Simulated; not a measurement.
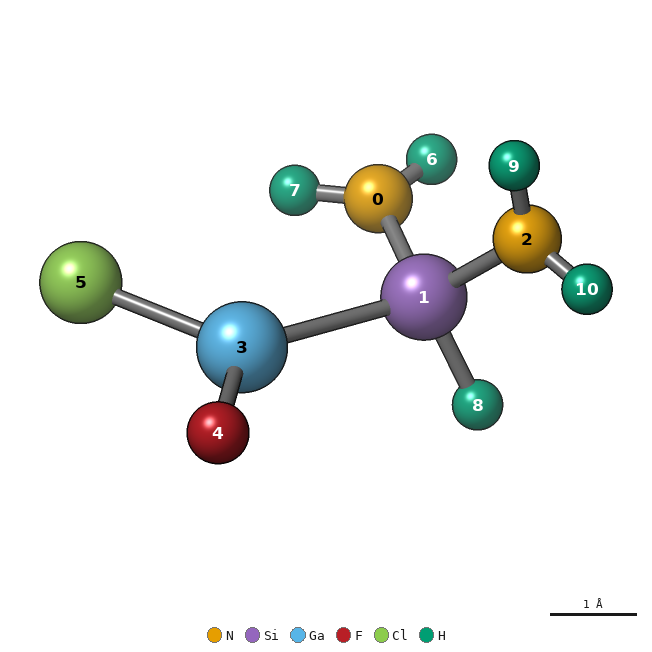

Starting geometry of the run. Atoms are numbered from 0, in the order of the input.

Input file:

```yaml
crystal:
  periodic: [false, false, false]
  atoms:
    - {symbol: N, position_ang: [-0.946239, -1.328524, 0.222015]}
    - {symbol: Si, position_ang: [0.296163, -0.206377, 0.527196]}
    - {symbol: N, position_ang: [1.759756, -0.737334, -0.171544]}
    - {symbol: Ga, position_ang: [-0.720919, 1.793902, -0.377919]}
    - {symbol: F, position_ang: [0.018983, 3.368842, -0.619970]}
    - {symbol: Cl, position_ang: [-2.770890, 1.809273, -1.071876]}
    - {symbol: H, position_ang: [-0.889943, -2.296250, 0.494711]}
    - {symbol: H, position_ang: [-1.880324, -1.040870, -0.017643]}
    - {symbol: H, position_ang: [0.658197, 0.065874, 1.946498]}
    - {symbol: H, position_ang: [1.829914, -0.971843, -1.148169]}
    - {symbol: H, position_ang: [2.645303, -0.456704, 0.216692]}
basis:
  gaussian: {orbitals: def2-SVP}
hamiltonian: {xc: {name: revPBE}, dispersion: d3bj}
md: {timestep: 0.5 fs, n_steps: 50, ensemble: nve, temperature: 1500, initial_velocities: maxwell_boltzmann, seed: 303}
```

Command:

```sh
dft run in.yaml --threads 2 --pin off --events-out ev --progress --plain --max-ram 32768MiB --backend cpu
```

Output (its end):

```
mean field -78532.95471516 eV, -2886.0328542334 hartree, gradient 1.2e-5 eV, S^2 0.000000; 1 other end points of the search recorded, 0 dependent functions left out
the calculation of the forces begins
reference -78532.95477185 eV, -2886.0328563168 hartree; 45, 45 occupied and 90, 90 virtual orbitals, 1528 factors
md step    50: t =    25.00 fs  T =   801.1 K  F+E_penalty+E_count = -78533.55994610 eV  E_kin = 0.931968 eV  conserved = -78532.62797817 eV  (32 SCF iters, 3 dispersion substeps)
Total energy: -78533.56000279 eV, -2886.0550981436 hartree
Atom 0 at    -0.832257    -1.386865    -0.130035 Å, force     0.054487    -2.451209     1.552996 eV/Å
Atom 1 at     0.293696    -0.170840     0.635746 Å, force    -0.667533    -0.746489    -0.785435 eV/Å
Atom 2 at     1.886440    -0.870855     0.169930 Å, force    -0.515125     0.618139    -0.811310 eV/Å
Atom 3 at    -0.730757     1.785749    -0.524426 Å, force     0.953707     0.807158     0.631597 eV/Å
Atom 4 at     0.113203     3.430119    -0.576858 Å, force    -0.603500    -0.997154    -0.173817 eV/Å
Atom 5 at    -2.884573     1.866758    -0.888449 Å, force     0.023526     0.030204    -0.114612 eV/Å
Atom 6 at    -0.388791    -2.422664    -0.072014 Å, force    -1.177211     2.582439    -0.021741 eV/Å
Atom 7 at    -1.801562    -1.503750     0.322352 Å, force     1.397647     0.332482    -0.737153 eV/Å
Atom 8 at     0.210774     0.191366     2.129705 Å, force     0.079597    -0.299886    -0.412071 eV/Å
Atom 9 at     1.652313    -1.727662    -0.403549 Å, force     0.427120     0.949995     0.357964 eV/Å
Atom 10 at     2.317678    -0.173807    -0.491439 Å, force     0.027284    -0.825679     0.513581 eV/Å
Dipole moment:     0.218074    -0.914504     0.050004 e Å
```

The run converged.

Timing: the calculation behind this (11 atoms in its input) needed 2.1 min on 2 threads of AMD EPYC 7R13. The host was shared, and the program was a development build.
